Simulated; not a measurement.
Run report: OF (charge +1), geometry relaxation

System: OF (Oxygen monofluoride), charge +1.
Method: PBE/def2-SVP, UKS.

The geometry was optimised with PBE/def2-SVP. Figures and captions count atoms from 1; the log counts them from 0 in places.

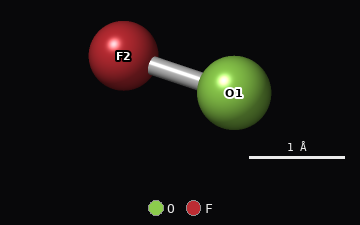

Fig. 1: The structure as given in the input (ball-and-stick view, seen at a tilt; atoms are numbered from 1 in the order of the input). Bond lengths as drawn: F–O 1.35 Å.

Input:
```yaml
crystal:
  periodic: [false, false, false]
  atoms:
    - {symbol: O, position_ang: [0.000000, 0.000000, -0.026544]}
    - {symbol: F, position_ang: [-0.000000, -0.000000, 1.324994]}
basis:
  gaussian:
    orbitals: def2-SVP
magnetization:
  spin_polarized: true
  initial_magnetization: 0
total_charge: 1
hamiltonian:
  xc: pbe
relax: {}
```

Command:
```bash
dft run molecule.yaml --threads 1 --pin off --max-ram 3480MiB --events-out events.jsonl --progress --plain --runs-dir runs
```

The program's output:
```
The last accepted step is kept in runs//last_step.txt (removed where the run ends without a failure and the disk answers)
Functional definition: PBE
  name "PBE"
  parameter kappa = 0.804
  parameter beta = 0.06672455060314922
  exchange = pbe_x(kappa = kappa, mu = beta*pi^2/3)
  correlation = pbe_c(beta = beta)
291 factors; their error is unknown
mean field evaluation 1: about -4730.3206 eV, gradient 4.1e1 eV
mean field evaluation 2: about -4656.8695 eV, gradient 1.3e2 eV
mean field evaluation 4: about -4735.0082 eV, gradient 1.4e1 eV
mean field evaluation 8: about -4735.5411 eV, gradient 5.1e0 eV
mean field evaluation 16: about -4735.6020 eV, gradient 4.5e-5 eV
mean field evaluation 32: about -4735.5073 eV, gradient 6.1e0 eV
mean field evaluation 64: about -4737.1830 eV, gradient 8.2e-2 eV
mean field evaluation 96: about -4736.9703 eV, gradient 8.0e0 eV
mean field -4737.18078169 eV, -174.0881827505 hartree, gradient 1.5e-5 eV, S^2 1.001632; 8 other end points of the search recorded, 0 dependent functions left out
the calculation of the forces begins
reference -4737.18078911 eV, -174.0881830235 hartree; 8, 8 occupied and 20, 20 virtual orbitals, 291 factors
relax step   1: F+E_penalty+E_count = -4737.18078169 eV  Δ(F+E_penalty+E_count) = +0.000e0 eV  max|allowed force component| = 4.445e0 eV/Å  Δτ_max = 0.0000 Å  (252 SCF iters, accepted)
these checks for a lower state are left out or cut short: starts, cluster_reference, orbital_swaps, neighbouring_geometries, increment
291 factors; their error is unknown
mean field -4737.40261740 eV, -174.0963350628 hartree, gradient 1.9e-5 eV, S^2 1.001611; 0 other end points of the search recorded, 0 dependent functions left out
the calculation of the forces begins
reference -4737.40262480 eV, -174.0963353346 hartree; 8, 8 occupied and 20, 20 virtual orbitals, 291 factors
relax step   2: F+E_penalty+E_count = -4737.40261740 eV  Δ(F+E_penalty+E_count) = -2.218e-1 eV  max|allowed force component| = 2.449e0 eV/Å  Δτ_max = 0.0314 Å  (25 SCF iters, accepted)
these checks for a lower state are left out or cut short: starts, cluster_reference, orbital_swaps, neighbouring_geometries, increment
291 factors; their error is unknown
mean field -4737.45563408 eV, -174.0982833895 hartree, gradient 3.3e-5 eV, S^2 1.001577; 0 other end points of the search recorded, 0 dependent functions left out
the calculation of the forces begins
reference -4737.45564146 eV, -174.0982836607 hartree; 8, 8 occupied and 20, 20 virtual orbitals, 291 factors
relax step   3: F+E_penalty+E_count = -4737.45563408 eV  Δ(F+E_penalty+E_count) = -5.302e-2 eV  max|allowed force component| = 1.277e0 eV/Å  Δτ_max = 0.0354 Å  (24 SCF iters, accepted)
these checks for a lower state are left out or cut short: starts, cluster_reference, orbital_swaps, neighbouring_geometries, increment
291 factors; their error is unknown
mean field -4737.46830338 eV, -174.0987489780 hartree, gradient 3.0e-5 eV, S^2 1.001588; 0 other end points of the search recorded, 0 dependent functions left out
the calculation of the forces begins
reference -4737.46831077 eV, -174.0987492493 hartree; 8, 8 occupied and 20, 20 virtual orbitals, 291 factors
relax step   4: F+E_penalty+E_count = -4737.46830338 eV  Δ(F+E_penalty+E_count) = -1.267e-2 eV  max|allowed force component| = 3.099e-2 eV/Å  Δτ_max = 0.0104 Å  (24 SCF iters, accepted)
these checks for a lower state are left out or cut short: starts, cluster_reference, orbital_swaps, neighbouring_geometries, increment
291 factors; their error is unknown
mean field -4737.46829189 eV, -174.0987485555 hartree, gradient 4.5e-5 eV, S^2 1.001588; 0 other end points of the search recorded, 0 dependent functions left out
the calculation of the forces begins
reference -4737.46829927 eV, -174.0987488268 hartree; 8, 8 occupied and 20, 20 virtual orbitals, 291 factors
relax step   5: F+E_penalty+E_count = -4737.46829189 eV  Δ(F+E_penalty+E_count) = +1.150e-5 eV  max|allowed force component| = 4.806e-2 eV/Å  Δτ_max = 0.0007 Å  (18 SCF iters, rejected (line search))
these checks for a lower state are left out or cut short: starts, cluster_reference, orbital_swaps, neighbouring_geometries, increment
291 factors; their error is unknown
mean field -4737.46831167 eV, -174.0987492825 hartree, gradient 1.5e-5 eV, S^2 1.001588; 0 other end points of the search recorded, 0 dependent functions left out
the calculation of the forces begins
reference -4737.46831905 eV, -174.0987495538 hartree; 8, 8 occupied and 20, 20 virtual orbitals, 291 factors
relax step   6: F+E_penalty+E_count = -4737.46831167 eV  Δ(F+E_penalty+E_count) = -8.285e-6 eV  max|allowed force component| = 2.888e-5 eV/Å  Δτ_max = 0.0003 Å  (19 SCF iters, accepted)
291 factors; their error is unknown
mean field evaluation 128: about -4737.4834 eV, gradient 2.7e-2 eV
mean field evaluation 160: about -4735.8770 eV, gradient 3.9e0 eV
```

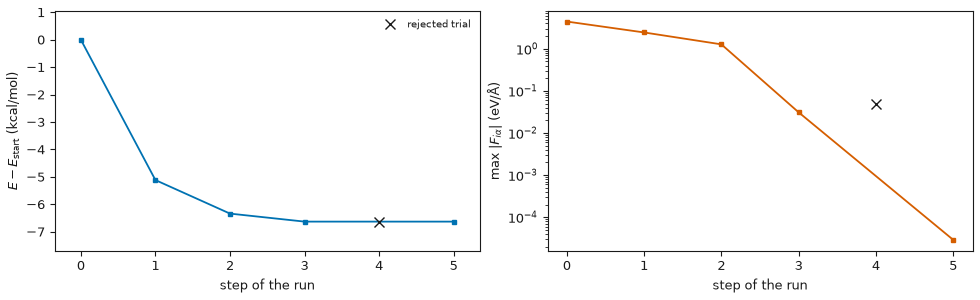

Fig. 2: Progress of the relaxation, step by step (the first geometry is step 0 here and step 1 in the log).

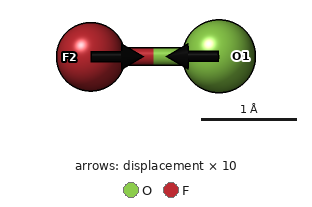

Fig. 3: The starting structure with the displacements as black arrows, magnified 10 times (ball-and-stick view, seen on its broad side). The two geometries are laid on each other by the best rigid fit. Over 5 geometry steps the energy falls by 6.63 kcal/mol. The largest force component goes from 4.4 to under 0.0001 eV/Å. The line search rejected the trial step at point 4 (counted from 0) and went back. The largest moves after the best rigid fit, 0.057 Å, are those of O1 and F2. Largest moves by element: O 0.057 Å, F 0.057 Å. Distances before and after: O1–F2 1.352 → 1.238 Å. (Atoms are counted from 1 in the order of the input.)

```
mean field -4737.46831167 eV, -174.0987492825 hartree, gradient 1.5e-5 eV, S^2 1.001588; 4 other end points of the search recorded, 0 dependent functions left out
the calculation of the forces begins
reference -4737.46831905 eV, -174.0987495538 hartree; 8, 8 occupied and 20, 20 virtual orbitals, 291 factors
Total energy: -4737.46831905 eV, -174.0987495538 hartree
Atom 0 at     0.000000     0.000000     0.030147 Å, force    -0.000000    -0.000000     0.000029 eV/Å
Atom 1 at    -0.000000    -0.000000     1.268303 Å, force     0.000000     0.000000    -0.000029 eV/Å
Dipole moment:    -0.000000     0.000000    -0.102992 e Å
```

Trajectory as extended XYZ (Å, eV, eV/Å), 6 frames, from step=1 to step=6:
```
2
Properties=species:S:1:pos:R:3:forces:R:3 step=1 energy=-4737.18078
O     0.0000    0.0000   -0.0265    0.0000   0.0000   4.4455
F     0.0000    0.0000    1.3250    0.0000   0.0000  -4.4455
2
Properties=species:S:1:pos:R:3:forces:R:3 step=2 energy=-4737.40262
O     0.0000    0.0000    0.0049    0.0000   0.0000   2.4494
F     0.0000    0.0000    1.2936    0.0000   0.0000  -2.4494
2
Properties=species:S:1:pos:R:3:forces:R:3 step=3 energy=-4737.45563
O     0.0000    0.0000    0.0403    0.0000   0.0000  -1.2770
F     0.0000    0.0000    1.2581    0.0000   0.0000   1.2770
2
Properties=species:S:1:pos:R:3:forces:R:3 step=4 energy=-4737.46830
O     0.0000    0.0000    0.0299    0.0000   0.0000   0.0310
F     0.0000    0.0000    1.2686    0.0000   0.0000  -0.0310
2
Properties=species:S:1:pos:R:3:forces:R:3 step=5 energy=-4737.46829 accepted=F
O     0.0000    0.0000    0.0306    0.0000   0.0000  -0.0481
F     0.0000    0.0000    1.2679    0.0000   0.0000   0.0481
2
Properties=species:S:1:pos:R:3:forces:R:3 step=6 energy=-4737.46831
O     0.0000    0.0000    0.0301    0.0000   0.0000   0.0000
F     0.0000    0.0000    1.2683    0.0000   0.0000   0.0000
```

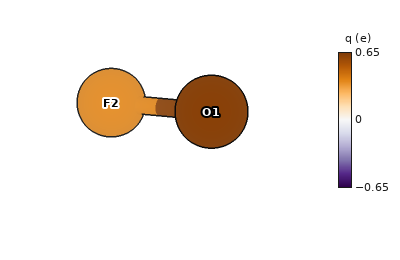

Fig. 4: Mulliken charges, as the colour of each atom (ball-and-stick view, seen at a tilt; atoms are numbered from 1 in the order of the input). By element: O +0.62 and F +0.38 e.

Key numbers:

- outcome: converged
- total energy: −174.098750 hartree
- basis functions: 28
- largest force: 0.000 eV/Å
- ⟨S²⟩: 1.002
- SCF solution under orbital rotations: stable
- hardware: 1 thread of Arm Neoverse V1, 24 GiB of memory available, shared host
- wall time: 4.8 s
- peak memory: 0.086 GiB

Notes:

⟨S²⟩ is 1.00 against 0.00 for a pure state: the solution is spin-contaminated.
